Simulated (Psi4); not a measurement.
**B97M-V/def2-TZVPP (core potential) run of BiF3 (SMILES [F][Bi]([F])[F])**

What is the energy difference between two shapes of BiF3 at B97M-V/def2-TZVPP (core potential)? 

Program for the calculation: Psi4 1.11.

1 further run of the same task is left out (set aside as unsound or not needed).

## (1) The molecule

BiF3: 4 atoms, total charge 0, spin state singlet. SMILES: `[F][Bi]([F])[F]`. The shape comes from GFN2-xTB, which is rough for such elements, and wasn't checked as a minimum.

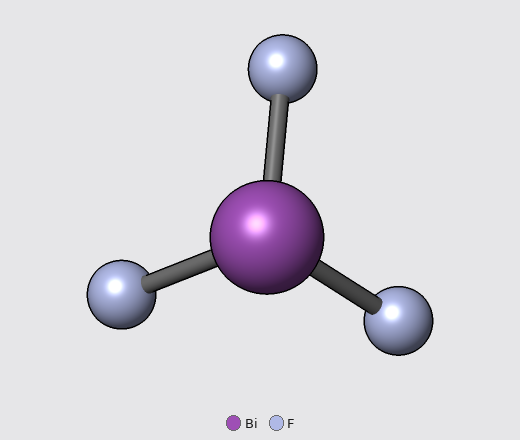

The structure, seen from a chosen angle (bismuth purple, fluorine light blue).

## (2) The energy at B97M-V/def2-TZVPP (core potential)

input.in reads:

```
memory 1.6 GB

molecule molecule1 {
  Bi    -0.005540     0.005290     0.834090
  F      1.689960    -0.029630    -0.267590
  F     -0.818300     1.475690    -0.291880
  F     -0.866120    -1.451360    -0.274610
}

set {
  basis def2-TZVPP
  scf_type pk
}

energy('b97m-v')
print_variables()
```

Launch:

```
$ psi4 -n 1 input.in input.out
```

input.out:

```text
[...]
    !!!  WARNING: ECP capability is in beta. Please check occupations closely.  !!!
[...]
  Running in c1 symmetry.
[...]
  Nuclear repulsion =  206.428678935538358
[...]
  Multiplicity = 1
[...]
  Nalpha       = 25
  Nbeta        = 25
[...]
    Number of basis functions: 143
[...]
   @RKS iter   1:  -514.01387307930429   -1.94109e+00   6.34075e-03 ADIIS/DIIS
[...]
   @RKS iter  10:  -514.29087894035717   -3.16726e-08   3.50076e-07 DIIS
[...]
    Orbital Energies [Eh]
    ---------------------
    Doubly Occupied:
       1A    -24.675818     2A    -24.675797     3A    -24.675737
       4A     -6.066246     5A     -3.789084     6A     -3.789072
       7A     -3.786681     8A     -1.171015     9A     -1.170935
      10A     -1.143468    11A     -1.113643    12A     -1.113629
      13A     -1.111002    14A     -1.070346    15A     -1.070317
      16A     -0.592524    17A     -0.404627    18A     -0.404579
      19A     -0.384840    20A     -0.360830    21A     -0.360787
      22A     -0.349187    23A     -0.349145    24A     -0.346086
      25A     -0.329343
[...]
  @RKS Final Energy:  -514.29087894035717
   => Energetics <=
    Nuclear Repulsion Energy =            206.4286789355383576
    One-Electron Energy =               -1204.0199056070969164
    Two-Electron Energy =                 531.8834212482287285
    DFT Exchange-Correlation Energy =     -48.7819002081996018
    Empirical Dispersion Energy =           0.0000000000000000
    VV10 Nonlocal Energy =                  0.1988266911722516
    Total Energy =                       -514.2908789403571745
[...]
 Multipole Moments:
 ------------------------------------------------------------------------------------
     Multipole            Electronic (a.u.)      Nuclear  (a.u.)        Total (a.u.)
 ------------------------------------------------------------------------------------
 L = 1.  Multiply by 2.5417464519 to convert [e a0] to [Debye]
 Dipole X            :         -0.2415470            0.2273275           -0.0142195
 Dipole Y            :          0.2314460           -0.2171716            0.0142743
 Dipole Z            :         36.4242389          -34.2258184            2.1984205
 Magnitude           :                                                    2.1985128
[...]
```

It took 40 s on 1 thread of AMD EPYC 7B13 (Zen 3), shared host; peak memory 1.1 GiB.

## (3) The distorted shape at the same level

calc.in reads:

```
memory 1.6 GB

molecule {
  0 1
  Bi    -0.026397    -0.049513     0.841199
  F      1.726783     0.046587    -0.254009
  F     -0.829707     1.496089    -0.281998
  F     -0.877436    -1.483955    -0.274111
}

set {
  scf_type pk
}

e, wfn = energy('b97m-v/def2-TZVPP', return_wfn=True)
```

Launch:

```
$ psi4 calc.in calc.out -n 1
```

calc.out:

```text
[...]
    !!!  WARNING: ECP capability is in beta. Please check occupations closely.  !!!
[...]
  Running in c1 symmetry.
[...]
  Nuclear repulsion =  203.533961389629241
[...]
  Multiplicity = 1
[...]
  Nalpha       = 25
  Nbeta        = 25
[...]
    Number of basis functions: 143
[...]
   @RKS iter   1:  -514.00694342916938   -1.99782e+00   6.37770e-03 DIIS/ADIIS
[...]
   @RKS iter  10:  -514.28714623004544   -8.28048e-08   3.20319e-07 DIIS
[...]
    Orbital Energies [Eh]
    ---------------------
    Doubly Occupied:
       1A    -24.684984     2A    -24.670823     3A    -24.669519
       4A     -6.071899     5A     -3.794938     6A     -3.794056
       7A     -3.792440     8A     -1.177482     9A     -1.161171
      10A     -1.136499    11A     -1.118877    12A     -1.118344
      13A     -1.115749    14A     -1.075579    15A     -1.074654
      16A     -0.594836    17A     -0.407294    18A     -0.398313
      19A     -0.384018    20A     -0.363351    21A     -0.357029
      22A     -0.349145    23A     -0.343552    24A     -0.339163
      25A     -0.329459
[...]
  @RKS Final Energy:  -514.28714623004544
   => Energetics <=
    Nuclear Repulsion Energy =            203.5339613896292406
    One-Electron Energy =               -1198.1998861378581296
    Two-Electron Energy =                 528.9372193516727521
    DFT Exchange-Correlation Energy =     -48.7575459672964300
    Empirical Dispersion Energy =           0.0000000000000000
    VV10 Nonlocal Energy =                  0.1991051338072098
    Total Energy =                       -514.2871462300454368
[...]
 Multipole Moments:
 ------------------------------------------------------------------------------------
     Multipole            Electronic (a.u.)      Nuclear  (a.u.)        Total (a.u.)
 ------------------------------------------------------------------------------------
 L = 1.  Multiply by 2.5417464519 to convert [e a0] to [Debye]
 Dipole X            :         -1.1232117            1.0138540           -0.1093577
 Dipole Y            :         -2.3486295            2.1261688           -0.2224607
 Dipole Z            :         36.4414734          -34.1987873            2.2426861
 Magnitude           :                                                    2.2563441
[...]
```

Run time: 40 s. Hardware: 1 thread of AMD EPYC 7B13 (Zen 3), shared host; peak memory 1.1 GiB.

## (4) Results

Level: B97M-V/def2-TZVPP (core potential).

| quantity | value |
| --- | --- |
| first shape: total energy | -514.29088 Eh |
| first shape: dipole moment | 5.59 D |
| first shape: HOMO energy | -8.96 eV |
| first shape: LUMO energy | -2.61 eV |
| first shape: HOMO–LUMO gap | 6.36 eV |
| distorted shape: total energy | -514.28715 Eh |
| distorted shape: dipole moment | 5.74 D |
| distorted shape: HOMO energy | -8.97 eV |
| distorted shape: LUMO energy | -2.90 eV |
| distorted shape: HOMO–LUMO gap | 6.06 eV |
| energy change with the atoms displaced | 0.102 eV |

In words: With the atoms displaced the energy rises by 0.10 eV (9.8 kJ/mol). The first shape isn't relaxed at this level, so the change isn't measured from a minimum.
